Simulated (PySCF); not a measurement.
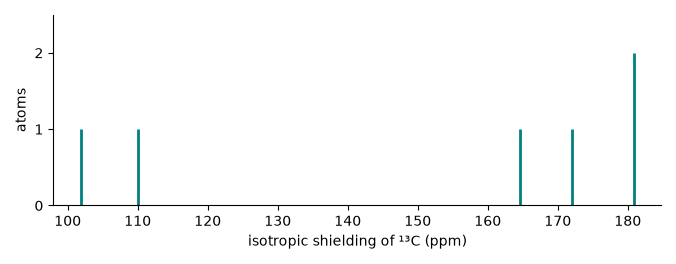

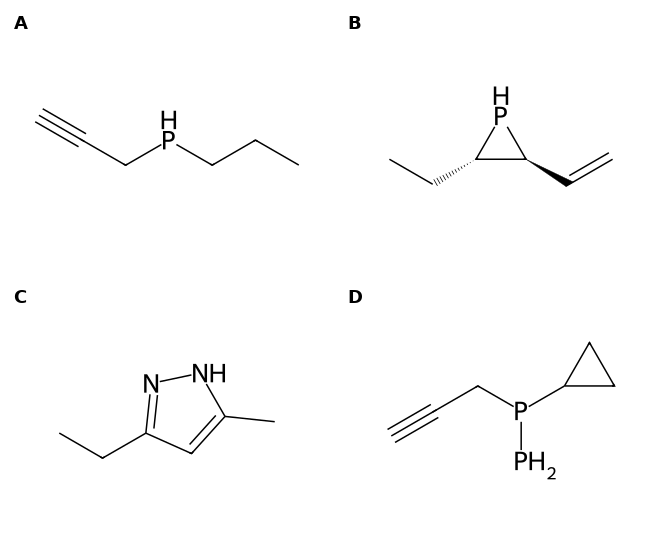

The sticks are computed shieldings of one of the molecules, for one fixed geometry (GFN2-xTB) with near-equal lines merged to their mean. Low shielding means a high chemical shift. Method: GIAO PBE0/pcSseg-1 NMR shielding, non-relativistic, gas phase (PySCF 2.14.0).

### Which molecule gives this pattern?

D, `C#CCP(P)C1CC1`. Its 6 C atoms give lines at 101.9, 110.0, 164.6, 172.0, 180.9 (2 atoms) ppm.

The geometry is semi-empirical. Around P such bond lengths and angles can be off by a tenth of an ångström or more and by several degrees, and values that hang on the shape move with them.

Timing: 4 timed runs behind this (PBE0/pcSseg-1 NMR shielding; inputs of 18 atoms) took 75 s to 1.7 min of wall time each, on one thread (processor not recorded).
